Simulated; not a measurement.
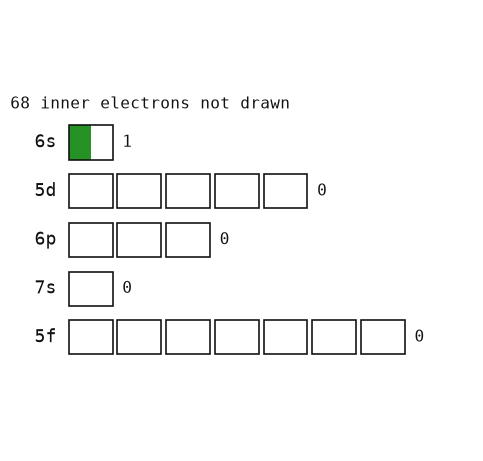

Figure 1. The outer shells as the input fills them: a box for each of the 2l + 1 orbitals, shaded by the share of the shell that is filled, with the electron count at the right.

# Atomic calculation for Yb⁺

- system: Yb⁺ (Z = 70, 69 electrons) in the configuration [Xe] 4f14 6s1 (high spin).
- method: scalar-relativistic Kohn-Sham, LDA (Slater exchange, VWN5 correlation), spin-polarised, spherical densities, finite nucleus (the in-house radial solver)

## Results in brief

```tsv
quantity	value
outcome	converged
total energy	−14049.3067 hartree
kinetic energy	15302.5798 hartree
electron–nucleus energy	−34571.4133 hartree
Hartree energy	5503.5383 hartree
exchange–correlation energy	−284.011589 hartree
radius at density 0.001 e/bohr³	4.31 bohr
SCF iterations	18
hardware	1 CPU thread, shared host
wall time	23 s
```

## Input
```
Z 70
configuration [Xe] 4f14 6s1 5d0 6p0 7s0 5f0
relativity scalar-relativistic
functional lda,vwn5
spin polarised
nucleus finite rms 5.3108 fm
c 137.035999084
```

Energies in input and log are in hartree, lengths in bohr (the nuclear radius in fm).

## Log
```
1s      1   1.0000       -2248.32725709
2s      1   1.0000        -381.19296358
2p      1   3.0000        -336.19877191
3s      1   1.0000         -86.09171350
3p      1   3.0000         -72.52286889
3d      1   5.0000         -55.94921857
4s      1   1.0000         -17.11270354
4p      1   3.0000         -12.65516077
4d      1   5.0000          -6.78203448
4f      1   7.0000          -0.36897563
5s      1   1.0000          -2.27748441
5p      1   3.0000          -1.26752766
6s      1   1.0000          -0.36257424
5d      1   0.0000          -0.25613735
6p      1   0.0000          -0.21734005
7s      1   0.0000          -0.10659672
5f      1   0.0000          -0.03834798
1s      2   1.0000       -2248.32683067
2s      2   1.0000        -381.19272586
2p      2   3.0000        -336.19854929
3s      2   1.0000         -86.09181497
3p      2   3.0000         -72.52297051
3d      2   5.0000         -55.94924810
4s      2   1.0000         -17.11292917
4p      2   3.0000         -12.65530788
4d      2   5.0000          -6.78203322
4f      2   7.0000          -0.36784839
5s      2   1.0000          -2.27544264
5p      2   3.0000          -1.26305124
6s      2   0.0000          -0.33322922
5d      2   0.0000          -0.23502664
6p      2   0.0000          -0.19402026
7s      2   0.0000          -0.10159177
5f      2   0.0000          -0.03654335
Etot -14049.306722576614
Ekin 15302.579799201096
Encl -34571.413263387294
Eh 5503.538330999603
Exc -284.0115893900178
err 3.9672712889990926e-10
it 18
```

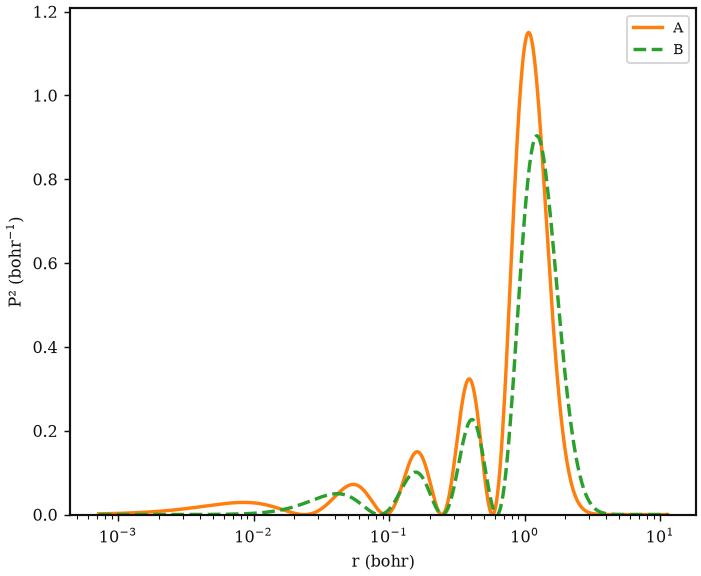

Figure 2. The radial probability densities P² of 5p up and 5s up. A is 5s up; B is 5p up. 5s up: outer maximum at 1.07 bohr, ⟨r⟩ = 1.21 bohr, 4 nodes, eigenvalue −62.0 eV; 5p up: outer maximum at 1.23 bohr, ⟨r⟩ = 1.45 bohr, 3 nodes, eigenvalue −34.5 eV.

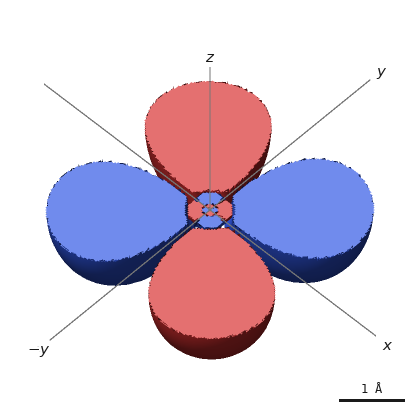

Figure 3. The 5d(xy) orbital of up spin. The surface of constant |ψ| that holds about 85 % of the electron is drawn, blue where ψ is positive and red where it is negative, with the half in front of the xy plane cut away and the cut face painted. The radial function comes from the spherical calculation and is multiplied by a real spherical harmonic; the overall sign is chosen so that the largest lobe of P(r) is positive; at the scalar-relativistic level it is the large component. It has the nodal planes xz and yz and 2 radial nodes, at r = 0.229 and 0.703 bohr. The outermost maximum of P² lies at 2.00 bohr, ⟨r⟩ = 2.79 bohr, 90 % of the charge lies within 4.52 bohr, and the eigenvalue is −6.97 eV (the orbital is empty).

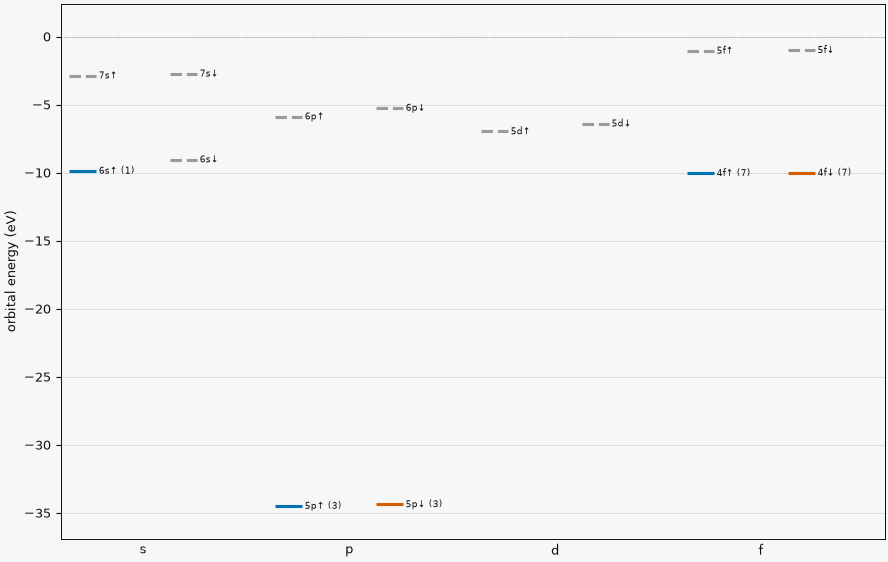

Figure 4. The outer levels are drawn by angular momentum (occupations in brackets, up spins at the left of each column and down spins at the right, empty levels dashed). The highest occupied level is 6s up at −9.87 eV. From the top down the occupied levels run 6s up (−9.87 eV), 4f down (−10.0 eV), 4f up (−10.0 eV), 5p down (−34.4 eV), 5p up (−34.5 eV). The lowest empty level drawn is 6s down at −9.07 eV. The largest exchange splitting (down less up) among the shells drawn in both spins is that of 6s, 0.799 eV.
